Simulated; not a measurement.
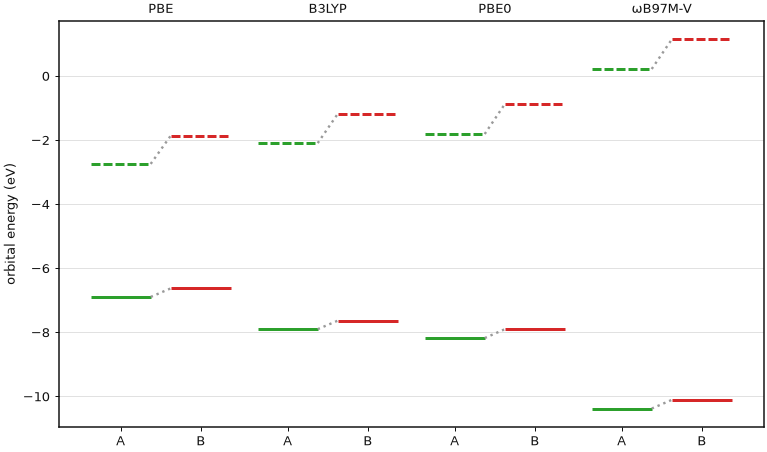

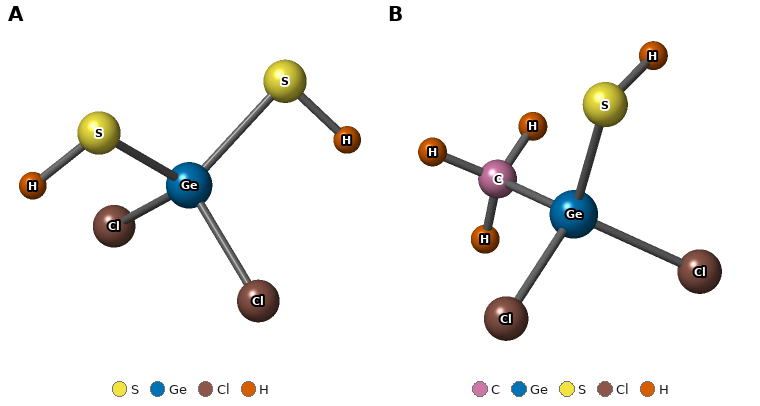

One change: A, GeH₂S₂Cl₂ (SMILES [SH][Ge]([SH])([Cl])[Cl]), becomes B, CH₄Cl₂GeS (SMILES [CH3][Ge]([SH])([Cl])[Cl]). SH on Ge is replaced by CH₃. HOMO (solid) and LUMO (dashed) computed in def2-TZVPP at PBE0-D4/def2-TZVP geometries, both minima by their frequencies, gas phase. Empty levels above zero depend strongly on the basis.

> What does the change do to HOMO and LUMO?

PBE: the HOMO rises by 0.27 eV, the LUMO rises by 0.88 eV, and the separation goes from 4.15 to 4.77 eV. B3LYP: the HOMO rises by 0.27 eV, the LUMO rises by 0.91 eV, and the separation goes from 5.81 to 6.45 eV. PBE0: the HOMO rises by 0.28 eV, the LUMO rises by 0.93 eV, and the separation goes from 6.37 to 7.02 eV. ωB97M-V: the HOMO rises by 0.27 eV, the LUMO rises by 0.92 eV, and the separation goes from 10.60 to 11.25 eV.

> Do the functionals agree on the effect?

They agree on the direction for both levels; the HOMO shift lies between 0.27 and 0.28 eV and the LUMO shift between 0.88 and 0.93 eV, while the separations themselves differ by up to 6.5 eV between functionals.
